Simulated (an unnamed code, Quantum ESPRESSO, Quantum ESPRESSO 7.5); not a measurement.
**CO in line between two Na chains: ballistic transmission**

Aim: the zero-bias transmission with pwcond for this junction: CO in line between two Na chains.

Calculated with Quantum ESPRESSO 7.5; plane-wave DFT, PBE, GBRV ultrasoft pseudopotentials (cross-check by the unnamed code with PAW datasets).

### Step 1. Set-up

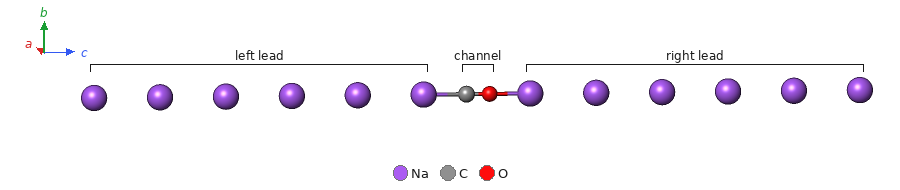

The starting structure, seen from the side, with the c axis across the page (sodium purple, carbon grey, oxygen red).

The cell holds 14 atoms: 12 Na, 1 C and 1 O. Cell: a = 7.500 Å, b = 7.500 Å, c = 41.638 Å, α = 90.0°, β = 90.0°, γ = 90.0°. Regions: left lead, 6 atoms (6 Na); channel, 2 atoms (1 C and 1 O); right lead, 6 atoms (6 Na). Vacuum lies along a and b. The structure is stacked along c, and the current runs across the ab planes.

### Step 2. Ground state

One periodic cell holds a stretch of lead, the junction and more lead; the atoms stay as built.

Contents of scf.in:

```
&control
  prefix = 'scf'
  outdir = './out'
  pseudo_dir = './pseudo'
  calculation = 'scf'
  tprnfor = .true.
/
&system
  ibrav = 0
  nat = 14
  ntyp = 3
  ecutwfc = 34
  ecutrho = 170
  occupations = 'smearing'
  smearing = 'mv'
  degauss = 0.01
/
&electrons
  conv_thr = 1e-07
  mixing_beta = 0.25
  electron_maxstep = 120
  mixing_mode = 'local-TF'
/
ATOMIC_SPECIES
  Na  22.9898  na_pbe_v1.5.uspp.F.UPF
  C   12.0110  c_pbe_v1.2.uspp.F.UPF
  O   15.9990  o_pbe_v1.2.uspp.F.UPF
CELL_PARAMETERS angstrom
  7.50000000000000 0.00000000000000 0.00000000000000
  0.00000000000000 7.50000000000000 0.00000000000000
  0.00000000000000 0.00000000000000 41.63829999999999
ATOMIC_POSITIONS crystal
  Na  0.500000000000 0.500000000000 0.000000000000
  Na  0.500000000000 0.500000000000 0.079253956093
  Na  0.500000000000 0.500000000000 0.158507912187
  Na  0.500000000000 0.500000000000 0.237761868280
  Na  0.500000000000 0.500000000000 0.317015824373
  Na  0.500000000000 0.500000000000 0.396269780467
  C   0.500000000000 0.500000000000 0.447765638847
  O   0.500000000000 0.500000000000 0.475624605231
  Na  0.500000000000 0.500000000000 0.524476263440
  Na  0.500000000000 0.500000000000 0.603730219533
  Na  0.500000000000 0.500000000000 0.682984175627
  Na  0.500000000000 0.500000000000 0.762238131720
  Na  0.500000000000 0.500000000000 0.841492087813
  Na  0.500000000000 0.500000000000 0.920746043907
K_POINTS automatic
  1 1 3 0 0 0
```

On the command line:

```bash
$ OMP_NUM_THREADS=1 mpirun -n 4 pw.x -nk 1 -in scf.in > scf.out
```

The program printed:

```text
Program PWSCF v.7.5 starts
[citation notice left out]

     Parallel version (MPI & OpenMP), running on       4 processor cores
     Number of MPI processes:                 4
     Threads/MPI process:                     1

     MPI processes distributed on     1 nodes
[...]
Current dimensions of program PWSCF are:
     Max number of different atomic species (ntypx) = 10
     Max number of k-points (npk) =  40000
     Max angular momentum in pseudopotentials (lmaxx) =  4
     Message from routine setup:
     using ibrav=0 with symmetry is DISCOURAGED, use correct ibrav instead

     R & G space division:  proc/nbgrp/npool/nimage =       4
     Subspace diagonalization in iterative solution of the eigenvalue problem:
     a serial algorithm will be used

     Parallelization info
     --------------------
     sticks:   dense  smooth     PW     G-vecs:    dense   smooth      PW
     Min         677     544    138               147931   105844   13426
     Max         678     545    139               147962   105861   13439
     Sum        2709    2177    553               591763   423405   53731

     Using Slab Decomposition

     bravais-lattice index     =            0
     lattice parameter (alat)  =      14.1729  a.u.
     unit-cell volume          =   15805.6412 (a.u.)^3
     number of atoms/cell      =           14
     number of atomic types    =            3
     number of electrons       =       118.00
     number of Kohn-Sham states=           71
     kinetic-energy cutoff     =      34.0000  Ry
     charge density cutoff     =     170.0000  Ry
     scf convergence threshold =      1.0E-07
     mixing beta               =       0.2500
     number of iterations used =            8  local-TF  mixing
     Exchange-correlation= SLA  PW   PBE  PBE
                           (   1   4   3   4   0   0   0)

     celldm(1)=  14.172946  celldm(2)=   0.000000  celldm(3)=   0.000000
     celldm(4)=   0.000000  celldm(5)=   0.000000  celldm(6)=   0.000000

     crystal axes: (cart. coord. in units of alat)
               a(1) = (   1.000000   0.000000   0.000000 )
               a(2) = (   0.000000   1.000000   0.000000 )
               a(3) = (   0.000000   0.000000   5.551773 )

     reciprocal axes: (cart. coord. in units 2 pi/alat)
               b(1) = (  1.000000  0.000000  0.000000 )
               b(2) = (  0.000000  1.000000  0.000000 )
               b(3) = (  0.000000  0.000000  0.180123 )

     PseudoPot. # 1 for Na read from file:
     ./pseudo/na_pbe_v1.5.uspp.F.UPF
     Pseudo is Ultrasoft, Zval =  9.0
     Generated by new atomic code, or converted to UPF format
     Using radial grid of  819 points,  5 beta functions with:
                l(1) =   0
                l(2) =   0
                l(3) =   1
                l(4) =   1
                l(5) =   2
     Q(r) pseudized with  8 coefficients,  rinner =    1.250   1.250   1.250
                                                       1.250   1.250

     PseudoPot. # 2 for C  read from file:
     ./pseudo/c_pbe_v1.2.uspp.F.UPF
     Pseudo is Ultrasoft + core correction, Zval =  4.0
     Generated by new atomic code, or converted to UPF format
     Using radial grid of  721 points,  4 beta functions with:
                l(1) =   0
                l(2) =   0
                l(3) =   1
                l(4) =   1
     Q(r) pseudized with  8 coefficients,  rinner =    1.100   1.100   1.100

     PseudoPot. # 3 for O  read from file:
     ./pseudo/o_pbe_v1.2.uspp.F.UPF
     Pseudo is Ultrasoft + core correction, Zval =  6.0
     Generated by new atomic code, or converted to UPF format
     Using radial grid of  737 points,  5 beta functions with:
                l(1) =   0
                l(2) =   0
                l(3) =   1
                l(4) =   1
                l(5) =   2
     Q(r) pseudized with  8 coefficients,  rinner =    0.900   0.900   0.900
                                                       0.900   0.900

     atomic species   valence    mass     pseudopotential
     Na                9.00    22.98980     Na( 1.00)
     C                 4.00    12.01100     C ( 1.00)
     O                 6.00    15.99900     O ( 1.00)

      8 Sym. Ops. (no inversion) found

   Cartesian axes

     site n.     atom                  positions (alat units)
         1        Na     tau(   1) = (   0.5000000   0.5000000   0.0000000  )
         2        Na     tau(   2) = (   0.5000000   0.5000000   0.4400000  )
         3        Na     tau(   3) = (   0.5000000   0.5000000   0.8800000  )
         4        Na     tau(   4) = (   0.5000000   0.5000000   1.3200000  )
         5        Na     tau(   5) = (   0.5000000   0.5000000   1.7600000  )
         6        Na     tau(   6) = (   0.5000000   0.5000000   2.2000000  )
         7        C      tau(   7) = (   0.5000000   0.5000000   2.4858933  )
         8        O      tau(   8) = (   0.5000000   0.5000000   2.6405600  )
         9        Na     tau(   9) = (   0.5000000   0.5000000   2.9117733  )
        10        Na     tau(  10) = (   0.5000000   0.5000000   3.3517733  )
        11        Na     tau(  11) = (   0.5000000   0.5000000   3.7917733  )
        12        Na     tau(  12) = (   0.5000000   0.5000000   4.2317733  )
        13        Na     tau(  13) = (   0.5000000   0.5000000   4.6717733  )
        14        Na     tau(  14) = (   0.5000000   0.5000000   5.1117733  )

     number of k points=     2  Marzari-Vanderbilt smearing, width (Ry)=  0.0100
                       cart. coord. in units 2pi/alat
        k(    1) = (   0.0000000   0.0000000   0.0000000), wk =   0.6666667
        k(    2) = (   0.0000000   0.0000000   0.0600409), wk =   1.3333333

     Dense  grid:   591763 G-vectors     FFT dimensions: (  60,  60, 360)

     Smooth grid:   423405 G-vectors     FFT dimensions: (  54,  54, 300)

     Estimated max dynamical RAM per process >     490.68 MB

     Estimated total dynamical RAM >       1.92 GB

     Initial potential from superposition of free atoms

     starting charge     117.9245, renormalised to     118.0000

     negative rho (up, down):  2.351E-05 0.000E+00
     Starting wfcs are   68 randomized atomic wfcs +    3 random wfcs

     total cpu time spent up to now is        2.3 secs

     per-process dynamical memory:   169.3 Mb

     Self-consistent Calculation

     iteration #  1     ecut=    34.00 Ry     beta= 0.25
     Davidson diagonalization with overlap
     ethr =  1.00E-02,  avg # of iterations =  7.5

     negative rho (up, down):  5.579E-07 0.000E+00

     total cpu time spent up to now is        8.5 secs

[...]
iteration #  3     ecut=    34.00 Ry     beta= 0.25
[...]
total energy              =   -1187.34978597 Ry
     estimated scf accuracy    <       0.44222487 Ry

     iteration #  4     ecut=    34.00 Ry     beta= 0.25
[...]
total energy              =   -1187.32358319 Ry
     estimated scf accuracy    <       1.00056004 Ry

     iteration #  5     ecut=    34.00 Ry     beta= 0.25
[...]
total energy              =   -1187.38907795 Ry
     estimated scf accuracy    <       0.28210369 Ry

     iteration #  6     ecut=    34.00 Ry     beta= 0.25
[...]
total energy              =   -1187.38557358 Ry
     estimated scf accuracy    <       0.30073296 Ry

     iteration #  7     ecut=    34.00 Ry     beta= 0.25
[...]
total energy              =   -1187.37365839 Ry
     estimated scf accuracy    <       0.27549741 Ry

     iteration #  8     ecut=    34.00 Ry     beta= 0.25
[...]
total energy              =   -1187.37300944 Ry
     estimated scf accuracy    <       0.23358303 Ry

     iteration #  9     ecut=    34.00 Ry     beta= 0.25
[...]
total energy              =   -1187.35528068 Ry
     estimated scf accuracy    <       0.21310602 Ry

     iteration # 10     ecut=    34.00 Ry     beta= 0.25
[...]
total energy              =   -1187.36371571 Ry
     estimated scf accuracy    <       0.15565475 Ry

     iteration # 11     ecut=    34.00 Ry     beta= 0.25
[...]
total energy              =   -1187.36248008 Ry
     estimated scf accuracy    <       0.09569987 Ry

     iteration # 12     ecut=    34.00 Ry     beta= 0.25
[...]
total energy              =   -1187.36272071 Ry
     estimated scf accuracy    <       0.01111041 Ry

     iteration # 13     ecut=    34.00 Ry     beta= 0.25
[...]
c_bands:  1 eigenvalues not converged
[...]
total energy              =   -1187.36288473 Ry
     estimated scf accuracy    <       0.00010281 Ry

     iteration # 14     ecut=    34.00 Ry     beta= 0.25
[...]
c_bands:  1 eigenvalues not converged
[...]
total energy              =   -1187.36287106 Ry
     estimated scf accuracy    <       0.00068352 Ry

     iteration # 15     ecut=    34.00 Ry     beta= 0.25
[...]
total energy              =   -1187.36291710 Ry
     estimated scf accuracy    <       0.00090512 Ry

     iteration # 16     ecut=    34.00 Ry     beta= 0.25
[...]
total energy              =   -1187.36290742 Ry
     estimated scf accuracy    <       0.00158628 Ry

     iteration # 17     ecut=    34.00 Ry     beta= 0.25
[...]
total energy              =   -1187.36288385 Ry
     estimated scf accuracy    <       0.00083735 Ry

     iteration # 18     ecut=    34.00 Ry     beta= 0.25
[...]
total energy              =   -1187.36289772 Ry
     estimated scf accuracy    <       0.00003542 Ry

     iteration # 19     ecut=    34.00 Ry     beta= 0.25
[...]
total energy              =   -1187.36289850 Ry
     estimated scf accuracy    <       0.00000569 Ry

     iteration # 20     ecut=    34.00 Ry     beta= 0.25
[...]
total energy              =   -1187.36289865 Ry
     estimated scf accuracy    <       0.00000016 Ry

     iteration # 21     ecut=    34.00 Ry     beta= 0.25
[...]
total energy              =   -1187.36289868 Ry
     estimated scf accuracy    <       0.00000014 Ry

     iteration # 22     ecut=    34.00 Ry     beta= 0.25
[...]
End of self-consistent calculation

          k = 0.0000 0.0000 0.0000 ( 52923 PWs)   bands (ev):

   -55.8875 -55.7439 -55.6943 -55.6580 -55.6012 -55.5836 -55.5513 -55.5364
   -55.4991 -55.4747 -55.3576 -55.3026 -28.3084 -27.8183 -27.8183 -27.6840
   -27.6840 -27.6703 -27.6138 -27.6101 -27.6101 -27.5970 -27.5799 -27.5735
   -27.5735 -27.5265 -27.5171 -27.5171 -27.5128 -27.4993 -27.4993 -27.4755
   -27.4671 -27.4671 -27.4518 -27.4518 -27.4450 -27.4166 -27.4147 -27.4147
   -27.3946 -27.3902 -27.3902 -27.2805 -27.2730 -27.2730 -27.2291 -27.2173
   -27.2173 -14.0262 -10.9506 -10.9506  -9.0216  -2.9463  -2.8787  -2.7632
    -2.6052  -2.3933  -2.1515  -2.0300  -2.0300  -1.8693  -1.5092  -1.1543
    -0.6885  -0.4107   0.0445   0.1270   0.1270   0.1910   0.1912

          k = 0.0000 0.0000 0.0600 ( 52938 PWs)   bands (ev):

   -55.8875 -55.7439 -55.6943 -55.6580 -55.6012 -55.5836 -55.5513 -55.5364
   -55.4991 -55.4747 -55.3576 -55.3026 -28.3084 -27.8183 -27.8183 -27.6840
   -27.6840 -27.6703 -27.6138 -27.6101 -27.6101 -27.5971 -27.5799 -27.5735
   -27.5735 -27.5265 -27.5171 -27.5171 -27.5128 -27.4993 -27.4993 -27.4755
   -27.4670 -27.4670 -27.4518 -27.4518 -27.4451 -27.4167 -27.4147 -27.4147
   -27.3947 -27.3902 -27.3902 -27.2805 -27.2730 -27.2730 -27.2291 -27.2173
   -27.2173 -14.0262 -10.9506 -10.9506  -9.0216  -2.9465  -2.8778  -2.7650
    -2.6029  -2.3953  -2.1514  -2.0300  -2.0300  -1.8652  -1.5217  -1.1257
    -0.7535  -0.2988  -0.0616   0.1304   0.1305   0.1781   0.1783

     the Fermi energy is    -2.0972 ev

!    total energy              =   -1187.36289869 Ry
     estimated scf accuracy    <       0.00000002 Ry
     smearing contrib. (-TS)   =      -0.00550036 Ry
     internal energy E=F+TS    =   -1187.35739833 Ry

     The total energy is F=E-TS. E is the sum of the following terms:
     one-electron contribution =   -1652.90651845 Ry
     hartree contribution      =     815.93779774 Ry
     xc contribution           =    -181.65316333 Ry
     ewald contribution        =    -168.73551430 Ry

     convergence has been achieved in  22 iterations

     Forces acting on atoms (cartesian axes, Ry/au):

     atom    1 type  1   force =     0.00000000    0.00000000    0.00075053
     atom    2 type  1   force =     0.00000000    0.00000000   -0.00086320
     atom    3 type  1   force =     0.00000000    0.00000000    0.00117133
     atom    4 type  1   force =     0.00000000    0.00000000   -0.00169617
     atom    5 type  1   force =     0.00000000    0.00000000    0.00192034
     atom    6 type  1   force =     0.00000000    0.00000000   -0.06173474
     atom    7 type  2   force =     0.00000000    0.00000000   -0.02279121
     atom    8 type  3   force =     0.00000000    0.00000000    0.03040622
     atom    9 type  1   force =     0.00000000    0.00000000    0.05577519
     atom   10 type  1   force =     0.00000000    0.00000000   -0.00408449
     atom   11 type  1   force =     0.00000000    0.00000000    0.00264248
     atom   12 type  1   force =     0.00000000    0.00000000   -0.00172944
     atom   13 type  1   force =     0.00000000    0.00000000    0.00110661
     atom   14 type  1   force =     0.00000000    0.00000000   -0.00087344

     Total force =     0.091673     Total SCF correction =     0.000382

[...]
=------------------------------------------------------------------------------=
   JOB DONE.
=------------------------------------------------------------------------------=
```

Run time: 2 min. Hardware: 4 MPI ranks of Arm Neoverse V2, shared host; peak memory 1.9 GiB.

Read from the output:

```
free energy  : -16154.8952 eV
Fermi energy : -2.097 eV
```

The program's own clock; routines nest. Time by routine:

```tsv
routine	wall time (s)	calls
PWSCF	118.4	1
electrons	114.5	1
c_bands	66.53	22
cegterg	65.13	44
h_psi	44.47	228
fftw	38.23	16718
vloc_psi	33.38	228
sum_band	23.25	22
newd	11.77	23
mix_rho	10.99	22
calbec	8.24	280
ffts	6.8	1992
h_psi:calbec	5.42	228
add_vuspsi	5.39	228
```

The run needed 22 iterations to bring the estimated error under 1e-07 Ry; the largest force on any atom, held or free, is 1.59 eV/Å.

[end of part 1 of 4]

[Logs are printed without paths, hosts, clocks, repeated set-up lines and the standing remarks that a program may print on its own settings, such as how far it seeks lower states.]

[Hosts, paths, dates, database ids (printed as entryN), source tags and the programs' standing remarks are cut or masked in the printed files.]

[Maps of the electrostatic potential energy from the unnamed code leave out the sawtooth potential of an applied field or a dipole correction, so their vacuum need not be flat; planar profiles and work functions include it.]
